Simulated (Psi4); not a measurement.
## Si$_{2}$NH$_{6}$F: geometry relaxation (part 1 of 2)

The run: geometry relaxation of Si$_{2}$NH$_{6}$F, SMILES F[SiH2]N[SiH3]. Method and program: MP2/pcseg-1, RHF (Psi4 1.11).

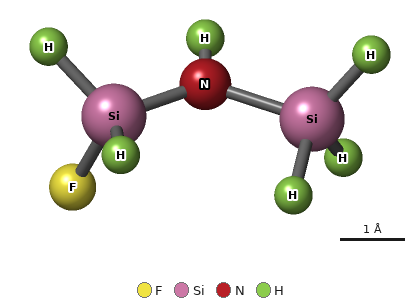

Fig. 1: The structure as given in the input (ball-and-stick view, seen at a tilt). Bond lengths as drawn: F–Si 1.70 Å, H–N 0.91 Å, H–Si 1.30 to 1.59 Å and N–Si 1.66 to 1.82 Å.

**Input (run_ase.py)**
```python
import numpy as np
from ase.calculators.psi4 import Psi4
from ase.io import read
from ase.optimize import BFGSLineSearch

a = read('fh6nsi2.sdf')
calc = Psi4(atoms=a, method='mp2', basis='pcseg-1', memory='1600MB', num_threads=1, charge=0, multiplicity=1, label='calc', reference='rhf')
calc.psi4.set_options({'freeze_core': 'true'})
a.calc = calc

opt = BFGSLineSearch(a)
done = opt.run(fmax=0.05, steps=40)
print('converged:', done)
for s, p in zip(a.symbols, a.positions):
    print(f'{s:2s} {p[0]:12.6f} {p[1]:12.6f} {p[2]:12.6f}')
```

**File fh6nsi2.sdf**
```

     RDKit          3D

 10  9  0  0  0  0  0  0  0  0999 V2000
   -1.5612    0.9639   -1.7920 F   0  0  0  0  0  0  0  0  0  0  0  0
   -0.3413    1.3229   -0.6615 Si  0  0  0  0  0  4  0  0  0  0  0  0
    0.4562   -0.1218   -0.4405 N   0  0  0  0  0  0  0  0  0  0  0  0
    0.2807   -1.2407    0.9800 Si  0  0  0  0  0  4  0  0  0  0  0  0
    0.5004    2.2415   -1.4873 H   0  0  0  0  0  0  0  0  0  0  0  0
   -0.9111    1.8206    0.3989 H   0  0  0  0  0  0  0  0  0  0  0  0
    1.1545   -0.3361   -0.9866 H   0  0  0  0  0  0  0  0  0  0  0  0
    1.4653   -1.4523    1.8436 H   0  0  0  0  0  0  0  0  0  0  0  0
   -0.1987   -2.5009    0.3081 H   0  0  0  0  0  0  0  0  0  0  0  0
   -0.9449   -0.6158    1.7677 H   0  0  0  0  0  0  0  0  0  0  0  0
  2  1  1  0
  3  2  1  0
  4  3  1  0
  5  2  1  0
  6  2  1  0
  7  3  1  0
  8  4  1  0
  9  4  1  0
 10  4  1  0
M  END
$$$$
```

Hardware: 1 thread of AMD EPYC (Zen 5), 32 GiB of memory available, shared host.

Launched with:
```bash
python run_ase.py
```

**What the program printed**
```
gradient() will perform analytic gradient computation.
    SCF Algorithm Type (re)set to DF.

   => Loading Basis Set <=

    Name: PCSEG-1
    Role: ORBITAL
    Keyword: BASIS

         ---------------------------------------------------------
                                   SCF
                              RHF Reference
                        1 Threads,   1525 MiB Core
         ---------------------------------------------------------

  ==> Geometry <==

    Molecular point group: c1
    Full point group: C1

    Geometry (in Angstrom), charge = 0, multiplicity = 1:

       Center              X                  Y                   Z               Mass
    ------------   -----------------  -----------------  -----------------  -----------------
         F           -1.333046735266     0.802573238542    -1.453880342128    18.998403162730
         SI          -0.085471982114     1.123305671446    -0.428520723690    27.976926534650
         N            0.805165511855    -0.292347930341    -0.009772196994    14.003074004430
         SI           0.487741333508    -1.445624707645     1.279699227777    27.976926534650
         H            0.791060910703     2.059971775214    -1.150114287558     1.007825032230
         H           -0.687731050502     1.677983512890     0.791260309380     1.007825032230
         H            1.512209317863    -0.575249016015    -0.685722182592     1.007825032230
         H            1.687292216062    -1.643286131068     2.124907886146     1.007825032230
         H            0.081503103005    -2.765161036305     0.748250233625     1.007825032230
         H           -0.609341931463    -0.874016190570     2.085676056963     1.007825032230

  Running in c1 symmetry.

  Rotational constants: A =      0.37081  B =      0.06656  C =      0.06203 [cm^-1]
  Rotational constants: A =  11116.52790  B =   1995.28950  C =   1859.59279 [MHz]
  Nuclear repulsion =  224.544794235892795

  Charge       = 0
  Multiplicity = 1
  Electrons    = 50
  Nalpha       = 25
  Nbeta        = 25

  ==> Algorithm <==

  SCF Algorithm Type is DF.
  DIIS enabled.
  MOM disabled.
  Fractional occupation disabled.
  Guess Type is SAD.
  Energy threshold   = 1.00e-10
  Density threshold  = 1.00e-10
  Integral threshold = 1.00e-12

  ==> Primary Basis <==

  Basis Set: PCSEG-1
    Blend: PCSEG-1
    Number of shells: 46
    Number of basis functions: 94
    Number of Cartesian functions: 98
    Spherical Harmonics?: true
    Max angular momentum: 2

   => Loading Basis Set <=

    Name: (PCSEG-1 AUX)
    Role: JKFIT
    Keyword: DF_BASIS_SCF

  ==> Integral Setup <==

  DFHelper Memory: AOs need 0.036 GiB; user supplied 1.118 GiB.
  SCF_SUBTYPE=INCORE selected. In-core MEM_DF algorithm will be used.
  Using in-core AOs.

  ==> MemDFJK: Density-Fitted J/K Matrices <==

    J tasked:                   Yes
    K tasked:                   Yes
    wK tasked:                   No
    Memory [MiB]:              1144
    Algorithm:                 Core
    Schwarz Cutoff:           1E-12
    Mask sparsity (%):       5.4550
    Fitting Condition:        1E-10

   => Auxiliary Basis Set <=

  Basis Set: (PCSEG-1 AUX)
    Blend: DEF2-UNIVERSAL-JKFIT
    Number of shells: 162
    Number of basis functions: 518
    Number of Cartesian functions: 616
    Spherical Harmonics?: true
    Max angular momentum: 4

  Minimum eigenvalue in the overlap matrix is 9.0698546152E-03.
  Reciprocal condition number of the overlap matrix is 1.7656722595E-03.
    Using symmetric orthogonalization.

  ==> Pre-Iterations <==

  SCF Guess: Superposition of Atomic Densities via on-the-fly atomic UHF (no occupation information).

   -------------------------
    Irrep   Nso     Nmo
   -------------------------
     A         94      94
   -------------------------
    Total      94      94
   -------------------------

  ==> Iterations <==

                           Total Energy        Delta E     RMS |[F,P]|

   @DF-RHF iter SAD:  -734.34558109999728   -7.34346e+02   0.00000e+00
   @DF-RHF iter   1:  -735.13619671043296   -7.90616e-01   5.46035e-03 DIIS/ADIIS
   @DF-RHF iter   2:  -735.22727252337984   -9.10758e-02   3.34058e-03 DIIS/ADIIS
   @DF-RHF iter   3:  -735.26653376043771   -3.92612e-02   3.98397e-04 DIIS/ADIIS
   @DF-RHF iter   4:  -735.26787811624206   -1.34436e-03   4.67259e-05 DIIS
   @DF-RHF iter   5:  -735.26790042712946   -2.23109e-05   1.27344e-05 DIIS
   @DF-RHF iter   6:  -735.26790200904804   -1.58192e-06   5.31831e-06 DIIS
   @DF-RHF iter   7:  -735.26790214989774   -1.40850e-07   1.27824e-06 DIIS
   @DF-RHF iter   8:  -735.26790216421557   -1.43178e-08   2.46315e-07 DIIS
   @DF-RHF iter   9:  -735.26790216495806   -7.42489e-10   5.05960e-08 DIIS
   @DF-RHF iter  10:  -735.26790216498944   -3.13776e-11   1.00389e-08 DIIS
   @DF-RHF iter  11:  -735.26790216499205   -2.61480e-12   2.42732e-09 DIIS
   @DF-RHF iter  12:  -735.26790216499228   -2.27374e-13   6.13325e-10 DIIS
   @DF-RHF iter  13:  -735.26790216499228    0.00000e+00   1.45132e-10 DIIS
   @DF-RHF iter  14:  -735.26790216499205    2.27374e-13   3.11174e-11 DIIS
  Energy and wave function converged.

  ==> Post-Iterations <==

    Orbital Energies [Eh]
    ---------------------

    Doubly Occupied:

       1A    -68.815873     2A    -68.775574     3A    -26.247648
       4A    -15.540015     5A     -6.174952     6A     -6.141263
       7A     -4.291773     8A     -4.290792     9A     -4.290282
      10A     -4.257277    11A     -4.256790    12A     -4.256240
      13A     -1.570235    14A     -1.146578    15A     -0.766033
      16A     -0.733533    17A     -0.663183    18A     -0.650146
      19A     -0.648195    20A     -0.593107    21A     -0.531759
      22A     -0.511299    23A     -0.493369    24A     -0.482669
      25A     -0.421582

    Virtual:

      26A      0.111147    27A      0.141917    28A      0.147556
      29A      0.158882    30A      0.172794    31A      0.191405
      32A      0.208416    33A      0.234243    34A      0.255473
      35A      0.295673    36A      0.311543    37A      0.315412
      38A      0.343513    39A      0.427751    40A      0.446370
      41A      0.473826    42A      0.491482    43A      0.592669
      44A      0.647978    45A      0.655266    46A      0.683945
      47A      0.719648    48A      0.738794    49A      0.767783
      50A      0.807070    51A      0.819648    52A      0.941351
      53A      1.064988    54A      1.118570    55A      1.152323
      56A      1.187662    57A      1.210452    58A      1.226905
      59A      1.236620    60A      1.304451    61A      1.345801
      62A      1.438269    63A      1.456616    64A      1.477258
      65A      1.503116    66A      1.897453    67A      2.056127
      68A      2.120218    69A      2.138147    70A      2.158345
      71A      2.182924    72A      2.199396    73A      2.263664
      74A      2.286273    75A      2.308682    76A      2.325823
      77A      2.384458    78A      2.397893    79A      2.502687
      80A      2.538367    81A      2.599938    82A      2.682197
      83A      2.774421    84A      2.793574    85A      2.802951
      86A      2.856761    87A      2.887123    88A      2.910063
      89A      2.922148    90A      2.943266    91A      2.956360
      92A      2.989188    93A      3.479882    94A      3.628326

    Final Occupation by Irrep:
              A
    DOCC [    25 ]
    NA   [    25 ]
    NB   [    25 ]

  @DF-RHF Final Energy:  -735.26790216499205

   => Energetics <=

    Nuclear Repulsion Energy =            224.5447942358927946
    One-Electron Energy =               -1466.5250623677677595
    Two-Electron Energy =                 506.7123659668828850
    Total Energy =                       -735.2679021649920514

Computation Completed

Properties will be evaluated at   0.000000,   0.000000,   0.000000 [a0]

Properties computed using the SCF density matrix

 Multipole Moments:

 ------------------------------------------------------------------------------------
     Multipole            Electronic (a.u.)      Nuclear  (a.u.)        Total (a.u.)
 ------------------------------------------------------------------------------------

 L = 1.  Multiply by 2.5417464519 to convert [e a0] to [Debye]
 Dipole X            :         -3.0634409            3.8654375            0.8019966
 Dipole Y            :          2.6441784           -2.7504963           -0.1063179
 Dipole Z            :         -4.7374411            5.0596068            0.3221657
 Magnitude           :                                                    0.8708001

 ------------------------------------------------------------------------------------

	total time  =          1 seconds =       0.02 minutes

  //>>>>>>>>>>>>>>>>>>>>>>>>>>>>>>>>>>>//
  //               DFMP2               //
  //<<<<<<<<<<<<<<<<<<<<<<<<<<<<<<<<<<<//

   => Loading Basis Set <=

    Name: (PCSEG-1 AUX)
    Role: RIFIT
    Keyword: DF_BASIS_MP2

	 --------------------------------------------------------
	                          DF-MP2
	      2nd-Order Density-Fitted Moller-Plesset Theory
	              RMP2 Wavefunction,   1 Threads

	 --------------------------------------------------------

   => Auxiliary Basis Set <=

  Basis Set: (PCSEG-1 AUX)
    Blend: DEF2-SVP-RI
    Number of shells: 108
    Number of basis functions: 304
    Number of Cartesian functions: 346
    Spherical Harmonics?: true
    Max angular momentum: 3

	 --------------------------------------------------------
	                 NBF =    94, NAUX =   304
	 --------------------------------------------------------
	   CLASS    FOCC     OCC    AOCC    AVIR     VIR    FVIR
	   PAIRS      12      25      13      69      69       0
	 --------------------------------------------------------

  DFHelper Memory: AOs need 0.036 GiB; user supplied 1.118 GiB.
  SCF_SUBTYPE=INCORE selected. In-core MEM_DF algorithm will be used.
  Using in-core AOs.

         ------------------------------------------------------------
                                     CPHF
         ------------------------------------------------------------

  ==> Geometry <==

    Molecular point group: c1
    Full point group: C1

    Geometry (in Angstrom), charge = 0, multiplicity = 1:

       Center              X                  Y                   Z               Mass
    ------------   -----------------  -----------------  -----------------  -----------------
         F           -1.333046735266     0.802573238542    -1.453880342128    18.998403162730
         SI          -0.085471982114     1.123305671446    -0.428520723690    27.976926534650
         N            0.805165511855    -0.292347930341    -0.009772196994    14.003074004430
         SI           0.487741333508    -1.445624707645     1.279699227777    27.976926534650
         H            0.791060910703     2.059971775214    -1.150114287558     1.007825032230
         H           -0.687731050502     1.677983512890     0.791260309380     1.007825032230
         H            1.512209317863    -0.575249016015    -0.685722182592     1.007825032230
         H            1.687292216062    -1.643286131068     2.124907886146     1.007825032230
         H            0.081503103005    -2.765161036305     0.748250233625     1.007825032230
         H           -0.609341931463    -0.874016190570     2.085676056963     1.007825032230

  Nuclear repulsion =  224.544794235892766
  Reference energy  = -735.267902164992051

  ==> Basis Set <==

  Basis Set: PCSEG-1
    Blend: PCSEG-1
    Number of shells: 46
    Number of basis functions: 94
    Number of Cartesian functions: 98
    Spherical Harmonics?: true
    Max angular momentum: 2

   Number of roots    =         1
   Preconditioning    =    JACOBI
   Convergence cutoff =     1E-06
   Maximum iterations =       100

  ==> MemDFJK: Density-Fitted J/K Matrices <==

    J tasked:                   Yes
    K tasked:                   Yes
    wK tasked:                   No
    Memory [MiB]:              1144
    Algorithm:                 Core
    Schwarz Cutoff:           1E-12
    Mask sparsity (%):       5.4550
    Fitting Condition:        1E-10

   => Auxiliary Basis Set <=

  Basis Set: (PCSEG-1 AUX)
    Blend: DEF2-UNIVERSAL-JKFIT
    Number of shells: 162
    Number of basis functions: 518
    Number of Cartesian functions: 616
    Spherical Harmonics?: true
    Max angular momentum: 4

  ==> CPHF Iterations <==

  => Iterations <=

             Iter  Converged  Remaining    Residual
  CGR           1          0          1   1.318E-01
  CGR           2          0          1   1.806E-02
  CGR           3          0          1   6.632E-03
  CGR           4          0          1   1.926E-03
  CGR           5          0          1   5.682E-04
  CGR           6          0          1   8.925E-05
  CGR           7          0          1   2.049E-05
  CGR           8          0          1   5.104E-06
  CGR           9          0          1   1.013E-06
  CGR          10          1          0   2.521E-07

    CGRSolver converged.

  ==> DFCorrGrad: Density-Fitted Correlated Gradients <==

    Integrals threads:           1
    Memory [GiB]:            1.118
    Schwarz Cutoff:          0E+00
    Fitting Condition:       1E-10

   => Auxiliary Basis Set <=

  Basis Set: (PCSEG-1 AUX)
    Blend: DEF2-UNIVERSAL-JKFIT
    Number of shells: 162
    Number of basis functions: 518
    Number of Cartesian functions: 616
    Spherical Harmonics?: true
    Max angular momentum: 4

	-----------------------------------------------------------
	 ==================> DF-MP2 Energies <====================
	-----------------------------------------------------------
	 Reference Energy          =    -735.2679021649920514 [Eh]
	 Singles Energy            =      -0.0000000000000000 [Eh]
	 Same-Spin Energy          =      -0.1265676036939037 [Eh]
	 Opposite-Spin Energy      =      -0.4192153259871249 [Eh]
	 Correlation Energy        =      -0.5457829296810286 [Eh]
	 Total Energy              =    -735.8136850946731329 [Eh]
	-----------------------------------------------------------
	 ================> DF-SCS-MP2 Energies <==================
	-----------------------------------------------------------
	 SCS Same-Spin Scale       =       0.3333333333333333 [-]
	 SCS Opposite-Spin Scale   =       1.2000000000000000 [-]
	 SCS Same-Spin Energy      =      -0.0421892012313012 [Eh]
	 SCS Opposite-Spin Energy  =      -0.5030583911845499 [Eh]
	 SCS Correlation Energy    =      -0.5452475924158511 [Eh]
	 SCS Total Energy          =    -735.8131497574079276 [Eh]
	-----------------------------------------------------------

  -Total Gradient:
     Atom            X                  Y                   Z
    ------   -----------------  -----------------  -----------------
       1       -0.000402116146    -0.000419208073    -0.000369723803
       2        0.000220853365     0.000883000451     0.000328624777
       3        0.000324843067     0.000510809512    -0.000442372082
       4        0.000197514257    -0.000312072934     0.000118122360
       5        0.000189795466     0.000395778620    -0.000179489552
       6       -0.000293832722    -0.000171820128     0.000277258848
       7       -0.000056278782    -0.000672303839    -0.000419823370
       8        0.000462093544    -0.000246580916     0.000649837265
       9       -0.000181349200    -0.000145586269    -0.000088653534
      10       -0.000461522848     0.000177983576     0.000126219093

	total time  =          1 seconds =       0.02 minutes
```

**Standard output**
```
Step[ FC]     Time          Energy          fmax
BFGSLineSearch:    0[  0] 00:56:34   -20021.342269       7.2670
BFGSLineSearch:    1[  2] 00:56:41   -20022.182034       3.3669
BFGSLineSearch:    2[  4] 00:56:48   -20022.362596       1.2276
BFGSLineSearch:    3[  6] 00:56:55   -20022.445604       0.8692
BFGSLineSearch:    4[  8] 00:57:02   -20022.486850       0.5887
BFGSLineSearch:    5[ 10] 00:57:09   -20022.502993       0.2293
BFGSLineSearch:    6[ 12] 00:57:16   -20022.505209       0.1449
BFGSLineSearch:    7[ 13] 00:57:20   -20022.508292       0.1283
BFGSLineSearch:    8[ 15] 00:57:27   -20022.508960       0.1293
BFGSLineSearch:    9[ 16] 00:57:30   -20022.509619       0.0887
BFGSLineSearch:   10[ 18] 00:57:37   -20022.510227       0.0498
converged: True
F     -1.607995     1.003888    -1.791019
Si    -0.360420     1.324621    -0.765659
N      0.530217    -0.091033    -0.346911
Si     0.212793    -1.244310     0.942561
H      0.516113     2.261287    -1.487253
H     -0.962679     1.879299     0.454122
H      1.237261    -0.373934    -1.022861
H      1.412344    -1.441971     1.787769
H     -0.193445    -2.563846     0.411112
H     -0.884290    -0.672701     1.748538
```

**Trajectory as extended XYZ (Å, eV, eV/Å), 19 frames, from step=0 to step=18**
```
10
Properties=species:S:1:pos:R:3:forces:R:3 step=0 energy=-20021.34243
F    -1.5612    0.9639   -1.7920    0.4670   0.5307   0.9827
Si   -0.3413    1.3229   -0.6615    0.5546  -0.9160  -6.5666
N     0.4562   -0.1218   -0.4405   -3.5686  -0.2247   6.3264
Si    0.2807   -1.2407    0.9800   -2.2122   0.7308  -0.9781
H     0.5004    2.2415   -1.4873   -0.0750  -0.0170   0.5721
H    -0.9111    1.8206    0.3989   -1.9874   1.7819   4.0439
H     1.1545   -0.3361   -0.9866    4.9973  -1.4747  -4.2569
H     1.4653   -1.4523    1.8436   -0.0544   0.1315  -0.1639
H    -0.1987   -2.5009    0.3081    0.3964   0.1538   0.6745
H    -0.9449   -0.6158    1.7677    1.4822  -0.6963  -0.6339
10
Properties=species:S:1:pos:R:3:forces:R:3 step=1 energy=-20020.79386
F    -1.5244    0.9780   -1.7349   -2.0658  -0.4189  -2.1191
Si   -0.3021    1.2972   -0.8122   -1.2138   1.1408   5.0448
N     0.3819   -0.1285   -0.2364    5.8963   0.7559  -6.3491
Si    0.2438   -1.2211    0.9831   -0.4187  -2.0788   2.8721
H     0.5223    2.2406   -1.4415    1.1525   0.7116  -0.8803
H    -0.9418    1.8692    0.5402    0.7259  -0.3047  -1.7225
H     1.3160   -0.3772   -1.0737   -3.6836   0.5966   3.4518
H     1.4878   -1.4492    1.8691   -0.8245   0.2185  -0.7044
H    -0.1638   -2.4971    0.3567    0.1071  -0.2553   0.3413
H    -0.8802   -0.6354    1.7803    0.3245  -0.3657   0.0654
```
